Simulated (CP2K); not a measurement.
# CH2F3N (SMILES NC(F)(F)F): MNDO

What is the vertical singlet–triplet gap of CH2F3N at MNDO? 

Program for the calculation: CP2K 2026.2.

1 further run of the same task is left out (it didn't finish).

### 1 The system as given

CH2F3N has 7 atoms, charge 0, and is taken as a singlet. As SMILES, `NC(F)(F)F`. The coordinates come from a GFN2-xTB relaxation.

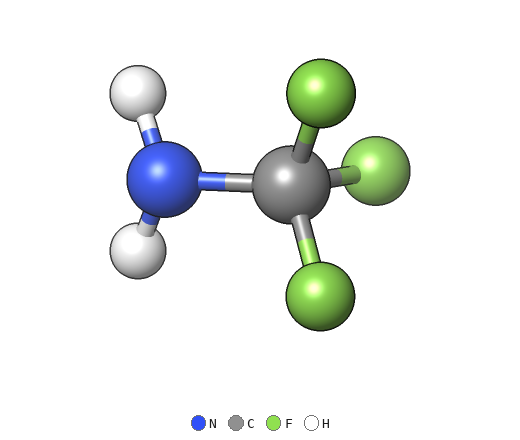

Viewed from a chosen angle; nitrogen blue, carbon grey, fluorine green, hydrogen white.

### 2 Energy and gradient at MNDO

Contents of molecule.xyz:

```xyz
7

N      0.148450     0.555550     0.699420
C      0.042200    -0.396590    -0.295710
F     -0.874300    -0.114950    -1.275680
F     -0.331390    -1.579950     0.197580
F      1.199030    -0.564400    -0.938390
H     -0.696230     0.662450     1.241780
H      0.512250     1.437890     0.371010
```

Contents of mol.inp:

```
&GLOBAL
   PROJECT mol
   RUN_TYPE ENERGY_FORCE
   PRINT_LEVEL MEDIUM
&END GLOBAL

&FORCE_EVAL
   METHOD QS
   &DFT
      CHARGE 0
      MULTIPLICITY 1
      &QS
         METHOD MNDO
         EPS_DEFAULT 1.0E-10
         &SE
            &COULOMB
               CUTOFF [angstrom] 50
               RC_RANGE [angstrom] 0
            &END COULOMB
            &EXCHANGE
               CUTOFF [angstrom] 50
               RC_RANGE [angstrom] 0
            &END EXCHANGE
         &END SE
      &END QS
      &POISSON
         PERIODIC NONE
         POISSON_SOLVER ANALYTIC
      &END POISSON
      &SCF
         SCF_GUESS ATOMIC
         EPS_SCF 1.0E-07
         MAX_SCF 30
         &OT ON
            MINIMIZER DIIS
            PRECONDITIONER FULL_ALL
         &END OT
         &OUTER_SCF
            EPS_SCF 1.0E-07
            MAX_SCF 5
         &END OUTER_SCF
      &END SCF
      &PRINT
         &MOMENTS
            PERIODIC F
            REFERENCE COM
            MAX_MOMENT 1
         &END MOMENTS
         &MO_CUBES
            NLUMO 5
            NHOMO -1
            WRITE_CUBE F
         &END MO_CUBES
         &HIRSHFELD OFF
         &END HIRSHFELD
      &END PRINT
   &END DFT
   &SUBSYS
      &CELL
         ABC [angstrom] 10.1 11 10.5
         PERIODIC NONE
      &END CELL
      &TOPOLOGY
         COORD_FILE_NAME molecule.xyz
         COORD_FILE_FORMAT XYZ
         &CENTER_COORDINATES
         &END CENTER_COORDINATES
      &END TOPOLOGY
   &END SUBSYS
   &PRINT
      &FORCES ON
      &END FORCES
   &END PRINT
&END FORCE_EVAL
```

On the command line:

```
$ OMP_NUM_THREADS=1 cp2k.psmp -i mol.inp -o mol.out
```

Standard output:

```text
CP2K| version string:                                       CP2K version 2026.2
[...]
 GLOBAL| Method name                                                        CP2K
[...]
 GLOBAL| Run type                                                   ENERGY_FORCE
[...]
                             - Atoms:                                          7
[...]
                             - Spherical basis functions:                     22
[...]
 Number of electrons:                                                         32
[...]
     1 OT DIIS     0.15E+00    0.0     0.36412324       -61.4881082602 -6.15E+01
[...]
     8 OT DIIS     0.15E+00    0.0     0.00000009       -66.2573941141 -1.12E-11
  *** SCF run converged in     8 steps ***
  Core-core repulsion energy [eV]:                           2824.36156867789032
  Core Hamiltonian energy [eV]:                             -3040.24224361385541
  Two-electron integral energy [eV]:                        -3174.14941927855853
  Electronic energy [eV]:                                   -4627.31695325313467
  Total energy [eV]:                                        -1802.95538457524481
  Atomic reference energy [eV]:                              1796.21749292984123
  Heat of formation [kcal/mol]:                              -155.37948488567062
[...]
 SE_DIPOLE| Moment [Debye]          0.68971552      -2.42208537      -1.17585108
 SE_DIPOLE| Derivative [a.u.]       0.00000000       0.00000000       0.00000000
 *** WARNING in qs_scf_post_se.F:140 :: Printing of MO cube files not ***
 *** implemented for Semi-Empirical method.                           ***
 ENERGY| Total FORCE_EVAL ( QS ) energy [hartree]            -66.257394114149861
 FORCES| Atomic forces [hartree/bohr]
 FORCES|   Atom     x               y               z               |f|
 FORCES|      1  3.85502517E-03  6.28135827E-02  6.15703924E-02   8.80415846E-02
 FORCES|      2 -2.35505001E-02 -4.32678576E-02 -6.75116934E-02   8.35736938E-02
 FORCES|      3 -5.73601519E-03  6.53784279E-03 -2.22817246E-03   8.97830781E-03
 FORCES|      4 -7.75950820E-03 -3.09967201E-02  1.51605655E-02   3.53673489E-02
 FORCES|      5  3.33648780E-02 -4.89976620E-03 -1.53499221E-02   3.70518947E-02
 FORCES|      6  4.33876899E-03  7.65549578E-03  1.02863446E-03   8.85943682E-03
 FORCES|      7 -4.51264867E-03  2.15742260E-03  7.33019558E-03   8.87413306E-03
 FORCES| Sum    -1.59594560E-16  4.44089210E-16 -1.41553436E-15
 FORCES| Total atomic force                                       1.49212036E-15
[...]
```

Run time: 1.4 s. Hardware: 1 thread of AMD EPYC 7R43 (Zen 3), shared host; peak memory 0.18 GiB.

### 3 The triplet at the same level

molecule.xyz is that of step 2.

Contents of gas.inp:

```
&GLOBAL
  PROJECT_NAME gas
  RUN_TYPE ENERGY_FORCE
  PRINT_LEVEL MEDIUM
&END GLOBAL

&FORCE_EVAL
  METHOD Quickstep
  &DFT
    CHARGE 0
    MULTIPLICITY 3
    UKS T
    &QS
      METHOD MNDO
      EPS_DEFAULT 1.0E-10
      &SE
        &COULOMB
          CUTOFF [angstrom] 50
          RC_RANGE [angstrom] 0
        &END COULOMB
        &EXCHANGE
          CUTOFF [angstrom] 50
          RC_RANGE [angstrom] 0
        &END EXCHANGE
      &END SE
    &END QS
    &POISSON
      PERIODIC NONE
      POISSON_SOLVER ANALYTIC
    &END POISSON
    &SCF
      SCF_GUESS ATOMIC
      EPS_SCF 1.0E-07
      MAX_SCF 80
      ADDED_MOS 8
      &DIAGONALIZATION
        ALGORITHM STANDARD
      &END DIAGONALIZATION
      &MIXING
        METHOD DIRECT_P_MIXING
        ALPHA 0.4
      &END MIXING
    &END SCF
    &PRINT
      &MOMENTS
        PERIODIC F
        REFERENCE COM
        MAX_MOMENT 1
      &END MOMENTS
      &MO ON
        ENERGIES T
        OCCUPATION_NUMBERS T
        NDIGITS 6
        &EACH
          QS_SCF 0
        &END EACH
        ADD_LAST NUMERIC
      &END MO
      &HIRSHFELD OFF
      &END HIRSHFELD
    &END PRINT
  &END DFT
  &SUBSYS
    &CELL
      ABC [angstrom] 10.1 11 10.5
      PERIODIC NONE
    &END CELL
    &TOPOLOGY
      COORD_FILE_NAME molecule.xyz
      COORD_FILE_FORMAT XYZ
      &CENTER_COORDINATES
      &END CENTER_COORDINATES
    &END TOPOLOGY
  &END SUBSYS
  &PRINT
    &FORCES ON
    &END FORCES
  &END PRINT
&END FORCE_EVAL
```

On the command line:

```
$ OMP_NUM_THREADS=1 cp2k.psmp -i gas.inp -o gas.out
```

Standard output:

```text
CP2K| version string:                                       CP2K version 2026.2
[...]
 GLOBAL| Method name                                                        CP2K
[...]
 GLOBAL| Run type                                                   ENERGY_FORCE
[...]
 *** WARNING in qs_environment.F:2191 :: More ADDED_MOs requested for beta ***
 *** spin than available.                                                  ***
 *** WARNING in qs_environment.F:2210 :: More added MOs requested than     ***
 *** available. The full set of unoccupied MOs will be used. Use           ***
 *** 'ADDED_MOS -1' to always use all available MOs and to get rid of this ***
[...]
                             - Atoms:                                          7
[...]
                             - Spherical basis functions:                     22
[...]
 Number of electrons:                                                         17
[...]
     1 P_Mix/Diag. 0.40E+00    0.0     0.38821820       -60.1206702545 -6.01E+01
[...]
    25 DIIS/Diag.  0.52E-07    0.0     0.00000009       -66.0922890813 -2.42E-13
  *** SCF run converged in    25 steps ***
  Core-core repulsion energy [eV]:                           2824.36156867789032
  Core Hamiltonian energy [eV]:                             -3022.51134692259893
  Two-electron integral energy [eV]:                        -3200.62573981058904
  Electronic energy [eV]:                                   -4622.82421682789391
  Total energy [eV]:                                        -1798.46264815000313
  Atomic reference energy [eV]:                              1796.21749292984123
  Heat of formation [kcal/mol]:                               -51.77451344666814
[...]
 SE_DIPOLE| Moment [Debye]         -0.15945597      -2.75671319      -2.65790456
 SE_DIPOLE| Derivative [a.u.]       0.00000000       0.00000000       0.00000000
 ENERGY| Total FORCE_EVAL ( QS ) energy [hartree]            -66.092289081309829
 FORCES| Atomic forces [hartree/bohr]
 FORCES|   Atom     x               y               z               |f|
 FORCES|      1 -5.90607726E-02  1.46435513E-01  4.88752370E-02   1.65288606E-01
 FORCES|      2 -8.79750768E-03 -1.22741065E-01 -1.17529001E-01   1.70164131E-01
 FORCES|      3 -1.57136722E-03  8.96840710E-03  5.39176810E-03   1.05817146E-02
 FORCES|      4 -9.55231091E-03 -4.52694652E-02  1.09025714E-02   4.75335375E-02
 FORCES|      5  3.95358746E-02 -1.36462629E-02 -2.55883155E-02   4.90312937E-02
 FORCES|      6  3.36835174E-03  2.53330488E-03  5.07563238E-02   5.09310105E-02
 FORCES|      7  3.60777320E-02  2.37195684E-02  2.71914161E-02   5.10254229E-02
 FORCES| Sum    -2.20656826E-15 -1.60982339E-15 -1.33226763E-15
 FORCES| Total atomic force                                       3.03898204E-15
[...]
```

Wall time 1.1 s (1 thread of AMD EPYC 7R43 (Zen 3), shared host); peak memory 0.18 GiB.

### 4 What came out

At MNDO:

| quantity | value |
| --- | --- |
| singlet: total energy | -66.25739 Eh |
| singlet: dipole moment | 2.78 D |
| singlet: heat of formation at this unrelaxed shape | -155.4 kcal/mol |
| singlet: largest force on an atom | 4.527 eV/Å |
| triplet: total energy | -66.09229 Eh |
| triplet: dipole moment | 3.83 D |
| triplet: HOMO energy (highest over α and β) | -7.82 eV |
| triplet: LUMO energy (lowest over α and β) | -2.70 eV |
| triplet: heat of formation at this unrelaxed shape | -51.8 kcal/mol |
| triplet: largest force on an atom | 8.750 eV/Å |
| vertical energy of the triplet above the singlet | 4.493 eV |

At this shape the triplet lies 4.49 eV (104 kcal/mol) above the singlet. The largest force (singlet) is 4.53 eV/Å: the shape isn't a stationary point for this species at this level.
